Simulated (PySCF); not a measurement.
# C2H4F2: geometry relaxation

System: C2H4F2.
Method: PBE0-D3(BJ)/def2-SVP geometry optimisation from a GFN2-xTB Hessian, gas phase (PySCF 2.14.0).

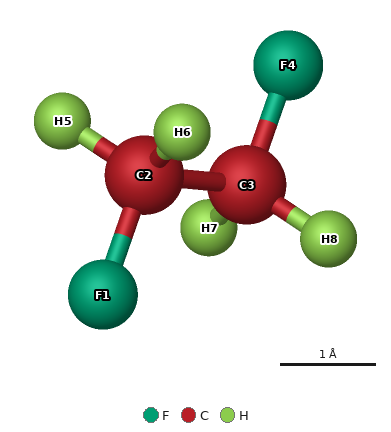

*The starting structure (ball-and-stick view, seen at a tilt; atoms are numbered from 1 in the order of the input).*

Bond lengths as drawn: C–C 1.53 Å, C–F 1.37 Å and C–H 1.09 Å.

**Input**
```
{"job": {"kind": "geom", "xc": "PBE0", "basis": "def2-SVP", "d3": "d3bj", "grid": 1, "maxiter": 40}, "charge": 0, "multiplicity": 1}
F     -1.256273    -0.823120     0.933113
C     -0.757322     0.076773     0.031067
C      0.759505    -0.074132    -0.037312
F      1.259727     0.825499    -0.938872
H     -1.218478    -0.136492    -0.938519
H     -1.038816     1.078073     0.372302
H      1.040262    -1.075502    -0.378949
H      1.220452     0.138313     0.932605
```

The first line tells a small driver script what to run in PySCF; the rest is the geometry in Å.

Command:
```bash
OMP_NUM_THREADS=1 python <driver script> task.json out
```

**Log**
```
step      E/eV     max force
  0     -7559.05522   0.5864
  1     -7559.08128   0.1021
  2     -7559.08186   0.0054
```

**Trajectory as extended XYZ (Å, eV, eV/Å), 3 frames, from step=0 to step=2**
```
8
Properties=species:S:1:pos:R:3:forces:R:3 step=0 energy=-7559.05522
F    -1.2563   -0.8231    0.9331    0.0750  -0.1970   0.1720
C    -0.7573    0.0768    0.0311    0.3050  -0.3870   0.3180
C     0.7595   -0.0741   -0.0373   -0.3020   0.3850  -0.3180
F     1.2597    0.8255   -0.9389   -0.0780   0.1990  -0.1710
H    -1.2185   -0.1365   -0.9385    0.0140   0.1470  -0.3400
H    -1.0388    1.0781    0.3723    0.0440   0.3460  -0.1230
H     1.0403   -1.0755   -0.3789   -0.0430  -0.3460   0.1250
H     1.2205    0.1383    0.9326   -0.0150  -0.1470   0.3390
8
Properties=species:S:1:pos:R:3:forces:R:3 step=1 energy=-7559.08128
F    -1.2295   -0.8399    0.9438    0.0140   0.0420  -0.0400
C    -0.7515    0.0681    0.0383    0.0080   0.0730  -0.0710
C     0.7538   -0.0657   -0.0444   -0.0090  -0.0730   0.0680
F     1.2317    0.8415   -0.9508   -0.0140  -0.0420   0.0410
H    -1.2033   -0.1176   -0.9526    0.0050  -0.0240   0.0560
H    -1.0242    1.0911    0.3538    0.0000  -0.0570   0.0200
H     1.0264   -1.0890   -0.3590    0.0000   0.0570  -0.0200
H     1.2057    0.1209    0.9462   -0.0040   0.0240  -0.0550
8
Properties=species:S:1:pos:R:3:forces:R:3 step=2 energy=-7559.08186
F    -1.2299   -0.8362    0.9433   -0.0030   0.0010  -0.0030
C    -0.7509    0.0697    0.0365   -0.0020   0.0000   0.0050
C     0.7531   -0.0675   -0.0429    0.0020   0.0050   0.0000
F     1.2325    0.8405   -0.9473    0.0030  -0.0030   0.0010
H    -1.2042   -0.1215   -0.9509    0.0010   0.0010  -0.0010
H    -1.0245    1.0901    0.3544    0.0030  -0.0020  -0.0020
H     1.0270   -1.0871   -0.3629   -0.0010  -0.0010   0.0010
H     1.2059    0.1215    0.9453   -0.0030  -0.0020  -0.0010
```

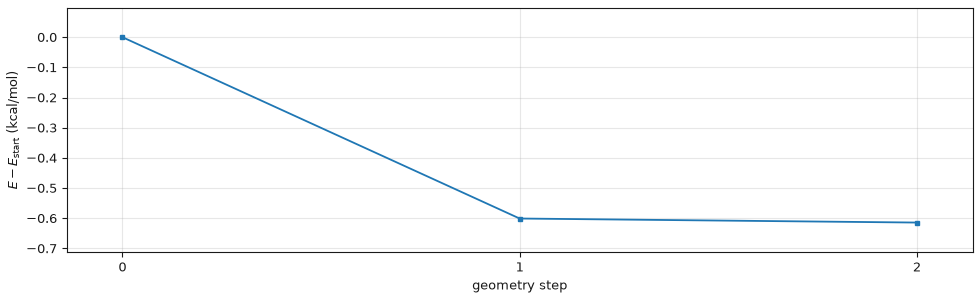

*Progress of the relaxation, step by step (steps are counted from 0).*

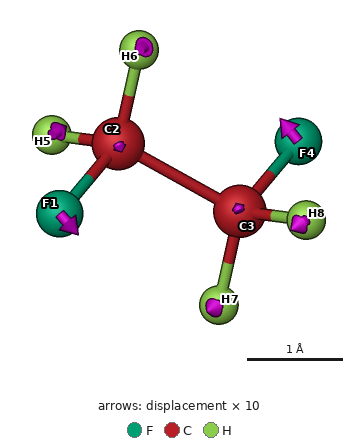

*The starting structure with the displacements as pink arrows, magnified 10 times (ball-and-stick view, seen at a tilt). The two geometries are laid on each other by the best rigid fit.*

The energy falls by 0.61 kcal/mol in 2 geometry steps. Largest force component: 0.39 eV/Å at the start, 0.005 eV/Å at the end. The atom that moves furthest after the best rigid fit is F4 (0.032 Å). By element the largest moves are F 0.032 Å, H 0.026 Å, C 0.011 Å. Distances before and after: C2–C3 1.526 → 1.512 Å, C2–H5 1.095 → 1.103 Å. (Atoms are counted from 1 in the order of the input.)

**Summary**

```json
{"quantity": "outcome", "value": "converged"}
{"quantity": "total energy", "value": "−277.791137 hartree"}
{"quantity": "hardware", "value": "1 CPU thread, shared host"}
{"quantity": "wall time", "value": "4.5 s"}
{"quantity": "peak memory", "value": "0.31 GiB"}
```

Hardware used: one thread of Arm Neoverse V1. The machine was shared with other jobs.
